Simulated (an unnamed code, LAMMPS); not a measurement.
# Aqueous K+ and formate, 1.1 mol of salt per kg of water at 300 K (152 atoms): cheaper and dearer calculations compared, part 3 of 3

One fixed geometry of aqueous K+ and formate, 1.1 mol of salt per kg of water at 300 K (152 atoms) is solved on a ladder of settings. A setting counts as converged where the r.m.s. difference of forces stays under 1 % of the r.m.s. force.

unnamed code; Kohn-Sham DFT, PBE+D4, PAW (set soft_2), plane waves.

The cell: 51 O, 1 C, 99 H and 1 K. The network of contacts between molecules at the start is that of the classical potential that made the cell. The density was typed from a rule of thumb and may lie off the real one at this temperature. Sampling is at Γ alone, for a cell whose shortest periodic width is 12 Å.

So far. Step 6 (Functional r2SCAN+D4 (500 eV)): Forces differ from the reference by 263 meV/Å r.m.s., 46 % of their size; the pressure by -2.0 GPa and the gap by +0.61 eV. It took 37 s and 9 cycles; the reference's time can't be set against it, since the two runs asked for unlike analyses. Step 7 (Functional LDA (no dispersion)): Forces differ from the reference by 196 meV/Å r.m.s., 34 % of their size; the pressure by -1.3 GPa and the gap by -0.27 eV.

### 9. What the reference run shows

The comparisons rest on this run, so its electronic structure is set out here.

Length of the force by element:

```tsv
element	coordination	atoms	mean length of the force (eV/Å)	spread	least	most
C	all	1	4.27	0	4.27	4.27
H	all	99	0.960	0.344	0.155	1.70
K	all	1	0.506	0	0.506	0.506
O	all	51	0.678	0.378	0.117	2.33
```

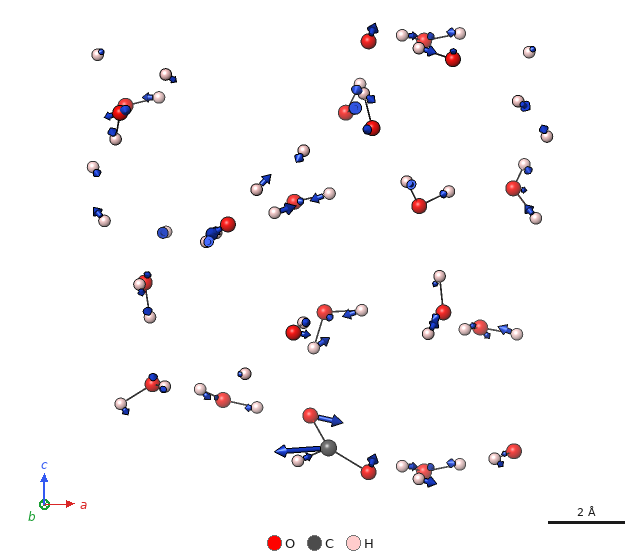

Forces as arrows; the longest in the cell is 4.27 eV/Å. Drawn is a slice 4 Å thick, seen along the normal of the ac plane. Bonds to atoms that aren't drawn are left out.

Intrinsic-atomic-orbital charges by element:

```tsv
element	coordination	atoms	mean charge (e)	spread	least	most
C	all	1	0.401	0	0.401	0.401
H	all	99	0.377	0.0293	0.108	0.406
K	all	1	0.850	0	0.850	0.850
O	all	51	-0.757	0.0623	-0.821	-0.468
```

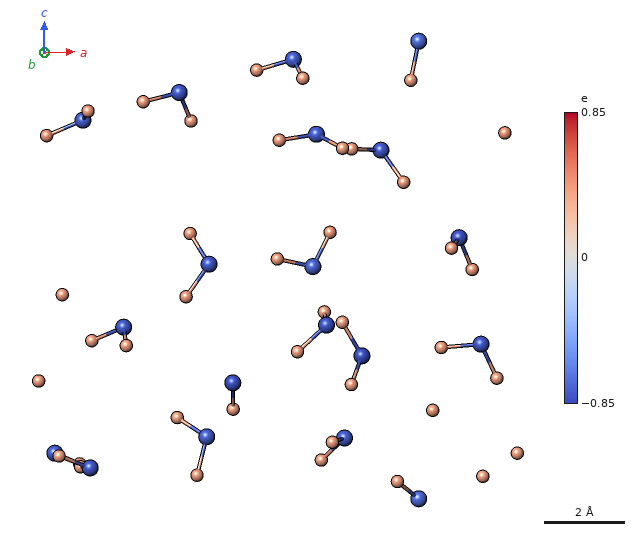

Atoms coloured by intrinsic-atomic-orbital charge. Drawn is a slice 4 Å thick, seen along the normal of the ac plane. Bonds to atoms that aren't drawn are left out.

States in the cell by windows of 1 eV, zero at the Fermi level; the larger projections on atomic orbitals stand beside the total:

```tsv
from (eV)	to (eV)	total	O p	H s	O s
-14	-13	0.0	0.0	0.0	0.0
-13	-12	6.0	0.1	0.0	0.0
-12	-11	2.0	0.9	0.4	0.3
-11	-10	6.0	3.7	1.7	0.1
-10	-9	36.6	25.0	10.7	0.2
-9	-8	54.7	37.9	15.6	0.2
-8	-7	6.7	4.5	0.9	0.4
-7	-6	16.1	12.5	1.8	1.7
-6	-5	38.2	30.8	3.1	3.6
-5	-4	42.3	36.7	1.8	3.1
-4	-3	59.9	58.5	0.4	0.3
-3	-2	45.5	44.4	0.5	0.1
-2	1	0.0	0.0	0.0	0.0
1	2	0.2	0.0	0.1	0.0
2	3	3.8	0.8	1.2	0.4
3	4	12.0	1.0	6.8	2.0
4	5	18.5	1.7	9.9	2.4
```

The curve was stored every 0.10 eV, coarse against its broadening of 0.08 eV, so these counts are rough.

Between -26 and -14 eV lie 102 more states.

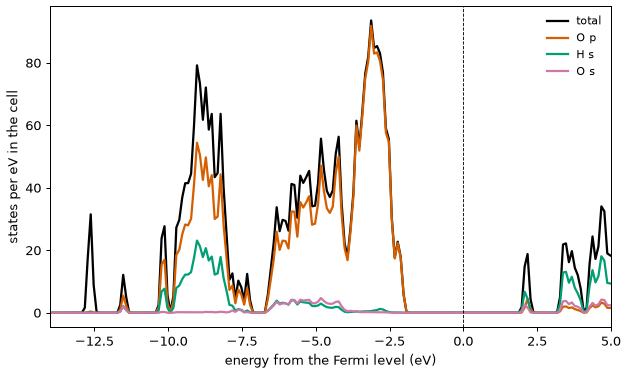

Total and projected density of states, with the broadening of the input.

The levels nearest the highest filled one (over half full), pooled over k-points and spins:

```tsv
level less the highest filled one (eV)	occupation
-0.410	2
-0.383	2
-0.309	2
-0.176	2
-0.102	2
0	2
4.21	0
4.29	0
5.47	0
5.54	0
5.63	0
5.76	0
```

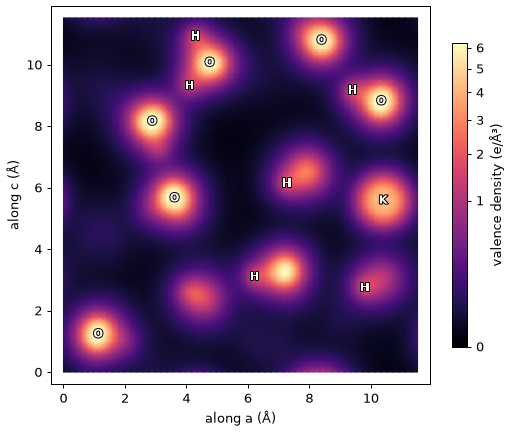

Valence density in the ac plane at fractional y = 0.247, with atoms of O and H and K within 0.2 Å of it. It is the smooth field of the valence electrons, not physical close to the nuclei. The map starts off the cell's origin, so that atoms lie inside it. The colour scale is stretched toward low values.

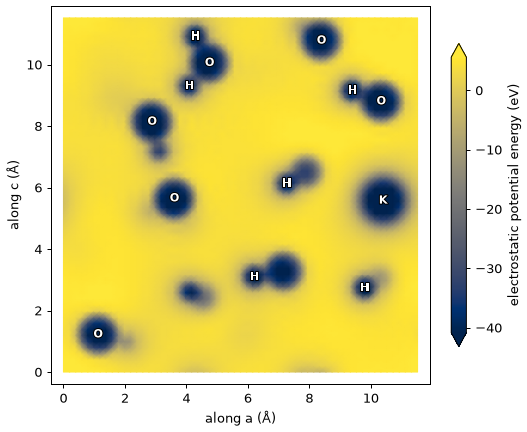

Electrostatic potential energy in the ac plane at fractional y = 0.247, with atoms of O and H and K within 0.2 Å of it. With pseudopotentials it is smooth inside the atoms' cores, unlike the true potential. The map starts off the cell's origin, so that atoms lie inside it.

Mean intrinsic-atomic-orbital charges: C +0.40, H +0.38, K +0.85, O -0.76 e.

### 10. Local order

These statistics describe the geometry on which the runs were made.

Density 1.05 g/cm³, 10.06 Å³ an atom.

Pair distribution functions g(r), in bins of 0.2 Å:

```tsv
r (Å)	total	H-H	H-O	H-C	H-K	O-O	O-C
0.90	2.66	0.00	6.10	0.00	0.00	0.00	0.00
1.10	2.54	0.00	5.75	4.45	0.00	0.00	0.00
1.30	0.07	0.00	0.00	0.00	0.00	0.00	15.30
1.50	0.07	0.00	0.15	0.00	0.00	0.00	0.00
1.70	1.59	2.40	1.31	0.00	0.00	0.00	0.00
1.90	0.65	0.37	1.14	0.00	0.00	0.00	0.00
2.10	0.60	0.91	0.50	0.00	0.00	0.00	0.00
2.30	0.56	1.15	0.14	1.09	0.00	0.09	0.00
2.50	0.77	1.39	0.29	2.97	0.00	0.28	0.00
2.70	0.85	0.82	0.35	1.69	0.89	2.81	0.00
2.90	0.97	0.75	0.92	0.77	0.72	1.90	0.00
3.10	1.06	0.93	1.26	0.65	1.24	0.88	1.19
3.30	1.14	0.79	1.58	0.00	1.72	0.72	2.10
3.50	1.04	0.84	1.28	1.00	2.52	0.73	1.97
3.70	1.19	1.18	1.23	0.43	2.26	1.06	2.58
3.90	1.13	1.29	0.99	2.40	0.79	1.04	0.00
4.10	1.07	1.25	0.96	0.36	0.00	1.01	0.00
4.30	0.98	0.98	0.96	1.00	1.30	1.04	0.00
4.50	1.00	1.01	0.89	1.54	1.20	1.30	1.18
4.70	1.01	0.99	1.04	0.27	0.56	1.04	1.60
4.90	0.96	0.94	0.99	1.02	0.51	0.95	1.46
5.10	0.95	0.93	0.96	0.70	0.70	1.04	1.40
5.30	0.95	0.95	0.99	1.75	0.86	0.77	0.44
5.50	0.96	0.93	1.02	1.62	0.82	0.79	1.19
5.70	1.04	1.05	1.03	1.53	0.95	1.06	0.74
```

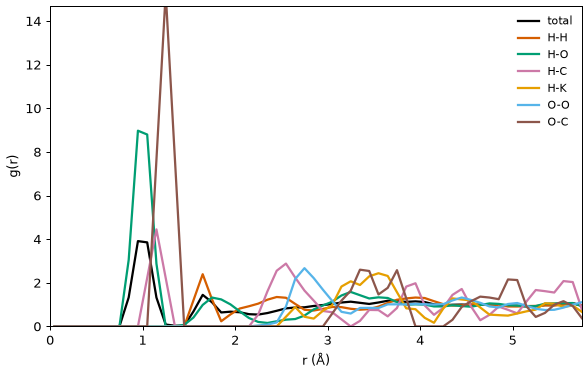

Pair distribution functions, lightly smoothed, with peaks cut at 14.

Bonds by pair of elements; cutoffs follow the first minimum of g(r), held within bounds set by covalent radii, and pairs that aren't listed don't count as bonded:

```tsv
pair A-B	cutoff (Å)	bonds	mean length (Å)	spread (Å)	shortest (Å)	B about A	A about B
H-O	1.21	98	1	0	1	0.99	1.92
H-C	1.34	1	1.15	0	1.15	0.01	1
O-C	1.68	2	1.26	0.014	1.25	0.039	2
O-K	3.15	6	2.83	0.122	2.62	0.118	6
```

The cutoff for O-K falls short of the minimum of g(r), so counts run low and odd coordinations can be artefacts.

How many atoms have how many bonded neighbours:

```tsv
element	mean	1	2	3	6
C	3	0	0	1	0
H	1	99	0	0	0
K	6	0	0	0	1
O	2.08	2	43	6	0
```

Bond angles, per cent of each kind in bins of 5°:

```tsv
angle (°)	H-O-H	O-K-O	H-O-K
60–65	0.0	13.3	0.0
65–70	0.0	0.0	8.3
70–75	0.0	0.0	0.0
75–80	0.0	26.7	0.0
80–85	0.0	6.7	0.0
85–90	0.0	6.7	0.0
90–95	0.0	0.0	8.3
95–100	0.0	0.0	8.3
100–105	0.0	0.0	0.0
105–110	100.0	0.0	0.0
110–115	0.0	13.3	41.7
115–120	0.0	6.7	0.0
120–125	0.0	0.0	16.7
125–130	0.0	0.0	0.0
130–135	0.0	0.0	8.3
135–140	0.0	6.7	0.0
140–145	0.0	6.7	0.0
145–150	0.0	0.0	0.0
150–155	0.0	6.7	8.3
155–160	0.0	0.0	0.0
160–165	0.0	6.7	0.0
```

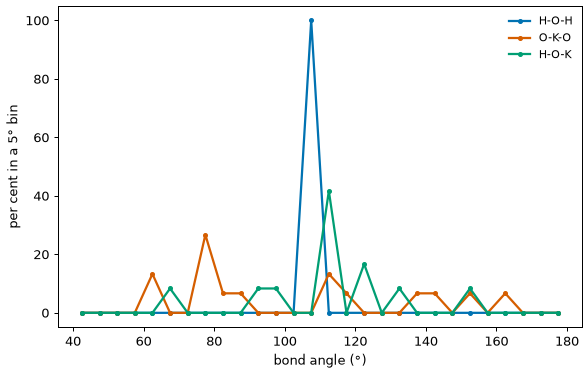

Distributions of the most common bond angles.

Bond angles (no mean is given where the spread exceeds 20°):

```tsv
angle	count	mean (°)	spread (°)
H-O-H	49	110	0
O-K-O	15	-	-
H-O-K	12	-	-
H-C-O	2	112	2.6
O-C-O	1	135	0
```

Hydrogen bonds between water molecules (O–O under 3.5 Å, H–O···O angle under 30°):

```tsv
hydrogen bonds to other water	molecules
0	0
1	2
2	8
3	17
4	15
5	7
```

First shells of the ions:

```tsv
ion	count	shell	mean number
K	1	water O within 3.6 A	7
```

Bond length by coordination (bonds to H left out):

```tsv
element	coordination	atoms	mean bond length (Å)
O	1	2	1.26
O	3	6	2.83
```

The 49 water molecules hold 3.35 hydrogen bonds each to other water on average, with a mean O–O distance of 2.87 Å. Ion shells in this frame: K 7.0 (water O within 3.6 Å).

A closer look about C2, which bears the longest force: 11 atoms, nearest first, numbered in the order of the input, with positions taken from that point.

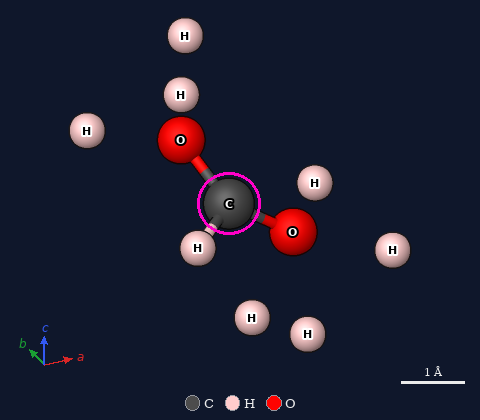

The atoms of the table, within 2.8 Å (arrows a, b, c point along x, y, z); some may hide others; the central atom is ringed.

```tsv
atom	x	y	z	distance (Å)	bonds	intrinsic-atomic-orbital charge (e)	Fx	Fy	Fz (eV/Å)
C2	0.00	0.00	0.00	0.00	3	0.40	-4.16	-0.95	-0.19
H4	-0.87	-0.70	-0.28	1.15	1	0.11	0.81	0.10	0.30
O3	1.06	-0.19	-0.64	1.25	1	-0.47	0.45	0.79	1.02
O1	-0.42	0.91	0.79	1.28	1	-0.48	2.23	-0.52	-0.47
H16	2.04	1.10	-0.60	2.40	1	0.35	0.86	0.06	-0.04
H33	0.86	-1.21	-1.94	2.44	1	0.36	0.62	-0.66	-0.47
H136	-1.81	1.50	0.96	2.53	1	0.37	-0.62	-0.22	-0.01
H121	0.29	2.43	0.71	2.55	1	0.36	0.81	0.52	-0.11
H55	0.74	0.59	-2.50	2.67	1	0.38	0.20	1.67	-0.08
H37	2.33	-1.21	-0.74	2.72	1	0.37	1.07	-0.62	-0.26
H115	-0.33	1.05	2.58	2.81	1	0.37	1.03	0.30	0.61
```

The column of bonds counts only the pairs H-O within 1.21 Å, H-C within 1.34 Å, O-C within 1.68 Å, O-K within 3.15 Å; other neighbours, such as metal atoms beside each other in a compound, aren't counted, and periodic images can show an atom twice.

### 11. Results

```json
{"free energy per atom": "-212.6553 eV/atom", "pressure": "-2.2 GPa", "r.m.s. force component": "0.5777 eV/Å", "gap (highest filled to lowest empty level)": "4.206 eV", "wall time of the 5 DFT runs": "2.3 min"}
```

**Reading.** No finished run tests a higher cutoff or a denser k-mesh on its own, so convergence there is open. Of the numerical variants, cutoff 350 eV (1.9 %) lies over 1 %. Among the changes of functional, dispersion, potentials or spin set against this reference, functional r2SCAN+D4 (500 eV) moves the forces most, by 263 meV/Å r.m.s. (46 %).

In the run with charge +1 (smearing 0.025 eV, spin polarised): the moment of 0.95 μB falls short of a whole electron because smearing spreads the odd electron over both spins. In the reference run: the highest filled and lowest empty levels differ by 4.21 eV (at Γ alone); a semilocal functional tends to put such gaps too low. In a disordered cell it changes from sample to sample and from frame to frame. The 49 water molecules hold 3.35 hydrogen bonds each to other water on average, with a mean O–O distance of 2.87 Å.

**Limits.** The force components of 0.58 eV/Å r.m.s. hold both thermal displacement and the mismatch between the potential that made the cell and DFT, above all in bond lengths inside molecules. The pressure of -2.2 GPa is that of one thermal frame, in which the classical model's bond lengths enter as well as the volume, without the kinetic term and with the strain of bonds inside molecules. Charged cells carry a uniform neutralising background, with no correction for images.

Measured cost of this study's runs, whether or not they are used above (KH99CO51, 152 atoms), on shared hosts:

| program | run | level | charge | k-mesh | cutoff | hardware | wall time |
| --- | --- | --- | --- | --- | --- | --- | --- |
| unnamed code | SCF and DOS | PBE+D4 | 0 | 1×1×1 | 420 eV | 4 threads of Intel Xeon Platinum 8488C (Sapphire Rapids) | 16 s |
| unnamed code | SCF and DOS | PBE+D4 | 0 | 1×1×1 | 350 eV | 4 threads of Intel Xeon Platinum 8488C (Sapphire Rapids) | 13 s |
| unnamed code | SCF and DOS | PBE+D4, spin-polarised | +1 | 1×1×1 | 420 eV | 4 threads of Intel Xeon Platinum 8488C (Sapphire Rapids) | 55 s |
| unnamed code | SCF and DOS | r2SCAN+D4 | 0 | 1×1×1 | 500 eV | 4 threads of Intel Xeon Platinum 8488C (Sapphire Rapids) | 37 s |
| unnamed code | SCF and DOS | LDA | 0 | 1×1×1 | 420 eV | 4 threads of Intel Xeon Platinum 8488C (Sapphire Rapids) | 13 s |

[Logs are printed without paths, hosts, clocks, repeated set-up lines and the standing remarks that a program may print on its own settings, such as how far it seeks lower states.]

[Hosts, paths, dates, database ids (printed as entryN), source tags and the programs' standing remarks are cut or masked in the printed files.]
